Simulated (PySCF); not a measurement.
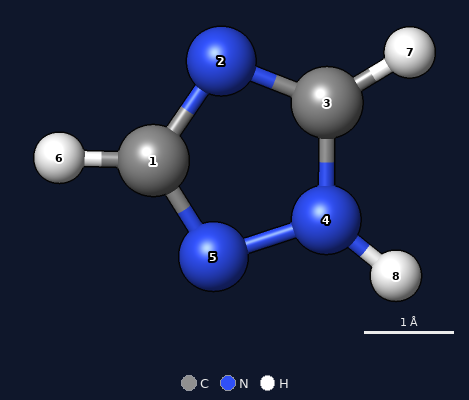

Fig. 1: The structure as given in the input (ball-and-stick view, seen on its broad side; atoms are numbered from 1 in the order of the input). Bond lengths as drawn: C–H 1.07 to 1.10 Å, C–N 1.30 to 1.37 Å, H–N 1.02 Å and N–N 1.35 Å.

C2H3N3: excited-state calculation

System: C2H3N3 (1H-1,2,4-Triazole), SMILES c1nc[nH]n1.
Method: TDA CAM-B3LYP/def2-SVPD, vertical, gas phase, core orbitals frozen in the response (PySCF 2.14.0).

The geometry comes from this level: GFN2-xTB, MD frame at 2742 fs, 100 K.

Input file:
```
{"job": {"kind": "uv", "xc": "CAM-B3LYP", "basis": "def2-SVPD", "nstates": 4, "ntriplets": 0, "tda": true}, "charge": 0, "multiplicity": 1}
C     -1.893706     1.736382    -1.085255
N     -2.190491     0.892152    -0.050803
C     -1.184403     0.075163    -0.057013
N     -0.321413     0.373182    -1.031463
N     -0.775793     1.459883    -1.682985
H     -2.519989     2.561230    -1.348136
H     -1.058345    -0.812555     0.577867
H      0.534070    -0.112985    -1.294596
```

The first line tells a small driver script what to run in PySCF; the rest is the geometry in Å.

Machine: 1 CPU thread, shared host.

Launched with:
```bash
OMP_NUM_THREADS=1 python <driver script> task.json out
```

What the program printed:
```
coarse grid: 7224 points
cycle   1  E = -241.8911818968  dE =  1.175e+00  |g| = 4.429e-01  |ddm| = 4.386e+00
cycle   2  E = -241.8715123331  dE =  1.967e-02  |g| = 5.825e-01  |ddm| = 1.607e+00
cycle   3  E = -241.9414850334  dE = -6.997e-02  |g| = 5.422e-02  |ddm| = 9.012e-01
cycle   4  E = -241.9419028510  dE = -4.178e-04  |g| = 3.345e-02  |ddm| = 1.073e-01
cycle   5  E = -241.9421398014  dE = -2.370e-04  |g| = 1.051e-02  |ddm| = 5.273e-02
cycle   6  E = -241.9421634980  dE = -2.370e-05  |g| = 2.902e-03  |ddm| = 1.587e-02
cycle   7  E = -241.9421655371  dE = -2.039e-06  |g| = 1.023e-03  |ddm| = 5.296e-03
final grid: 71512 points
cycle   8  E = -241.9766977892  dE = -1.912e-05  |g| = 2.937e-03  |ddm| = 4.698e-02
cycle   9  E = -241.9766976973  dE =  9.191e-08  |g| = 3.293e-03  |ddm| = 8.840e-03
cycle  10  E = -241.9766998710  dE = -2.174e-06  |g| = 2.864e-04  |ddm| = 3.680e-03
cycle  11  E = -241.9766998894  dE = -1.839e-08  |g| = 1.832e-04  |ddm| = 6.351e-04
cycle  12  E = -241.9766998968  dE = -7.415e-09  |g| = 6.295e-05  |ddm| = 3.185e-04
cycle  13  E = -241.9766998977  dE = -8.854e-10  |g| = 1.778e-05  |ddm| = 1.056e-04
```

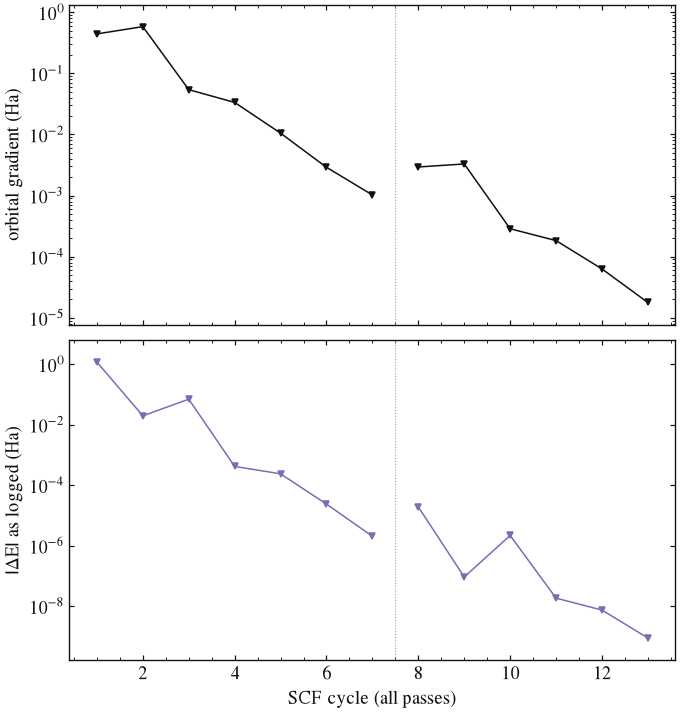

Fig. 2: Convergence of the self-consistent field: orbital gradient and size of the energy change against the SCF cycle. The dotted line marks the change from a coarse to the final integration grid. The first 7 cycles use a coarse grid, the final grid takes over at cycle 8, and the field converges after 13 cycles in all.

```
converged SCF energy = -241.9766998977

Static polarisability (au): isotropic 40.427, principal 27.116 44.644 49.522

Singlet excitations
state   eV       nm        f      main configurations
  1   6.5658    188.8   0.00841   H-1->L 0.74, H-1->L+1 0.23
  2   7.5454    164.3   0.00025   H-1->L+3 0.45, H->L+1 0.29, H->L 0.10
  3   7.5683    163.8   0.00756   H->L+1 0.30, H-1->L+3 0.28, H->L 0.27
  4   7.6699    161.7   0.03804   H-2->L 0.24, H->L+3 0.19, H->L+1 0.17
```

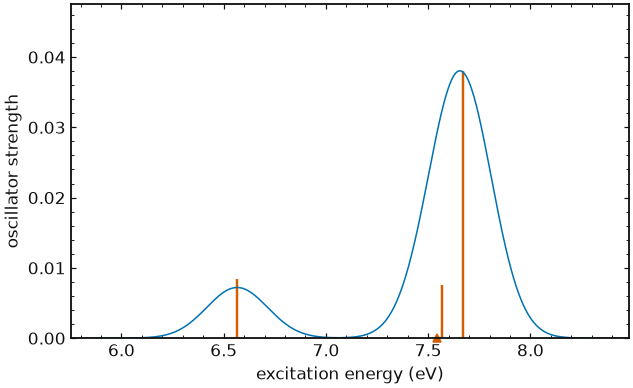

Fig. 3: Computed excitations as sticks (degenerate states added up, dark ones marked on the axis), with a Gaussian envelope of 0.35 eV full width at half maximum, scaled to the tallest. Of the 4 states the lowest lies at 6.57 eV (f = 0.008); the strongest line is at 7.67 eV, or 162 nm (f = 0.038).

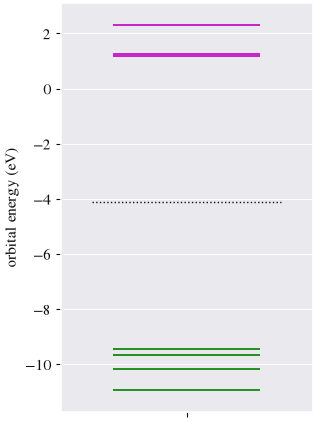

Fig. 4: Orbital energies near the frontier; the dotted line parts filled from empty levels, and levels within 0.02 eV of each other stand side by side. Highest filled −9.46 eV, lowest empty 1.20 eV, 10.66 eV apart.

Key numbers:

- outcome: converged
- total energy: −241.976700 hartree
- HOMO: −9.46 eV
- LUMO: 1.20 eV
- dipole moment: 2.89 D
- mean polarisability: 40.43 a.u.
- lowest excitation: 6.57 eV
- wall time: 5.6 s
- peak memory: 0.54 GiB

Hardware: one thread of Arm Neoverse V2. The machine was shared with other jobs.
